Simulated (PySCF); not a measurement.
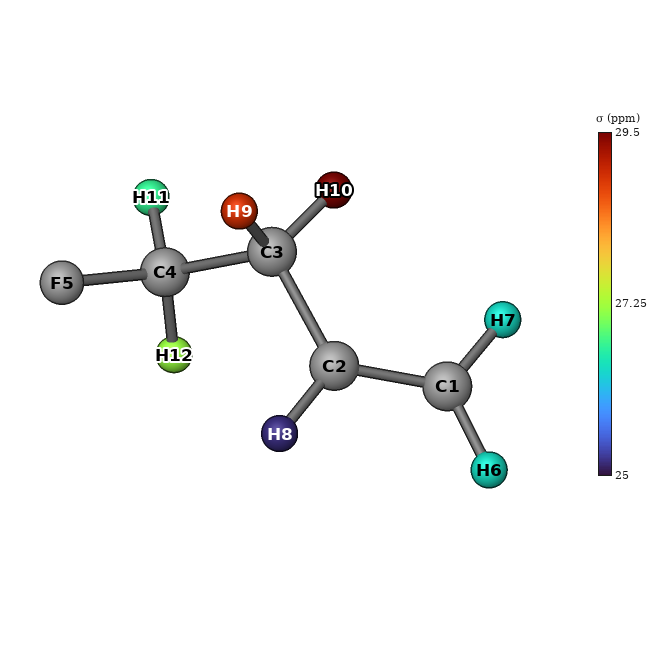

Atoms are coloured by their isotropic NMR shieldings (H only, the others grey). Geometry: an image of a reaction path computed with GFN2-xTB, not a minimum. Method: GIAO PBE0/pcSseg-1 NMR shielding, non-relativistic, gas phase (PySCF 2.14.0).

### Which H atom is the most shielded (lowest chemical shift)?

H10 (29.47 ppm).

### Which H atom is the least shielded (highest chemical shift)?

H8 (25.19 ppm).

### How wide is the range of H shifts?

4.28 ppm.

Give the isotropic NMR shieldings of the H atoms atom by atom.

| atom | σ (ppm) |
| --- | --- |
| H6 | 26.41 |
| H7 | 26.40 |
| H8 | 25.19 |
| H9 | 28.93 |
| H10 | 29.47 |
| H11 | 26.71 |
| H12 | 27.18 |

The PBE0/pcSseg-1 NMR shielding run behind this (12 atoms in its input) took 7 s of wall time on one thread of Intel Xeon Platinum 8488C, with a peak memory of 0.58 GiB. The host was shared with other jobs, which can slow a run.
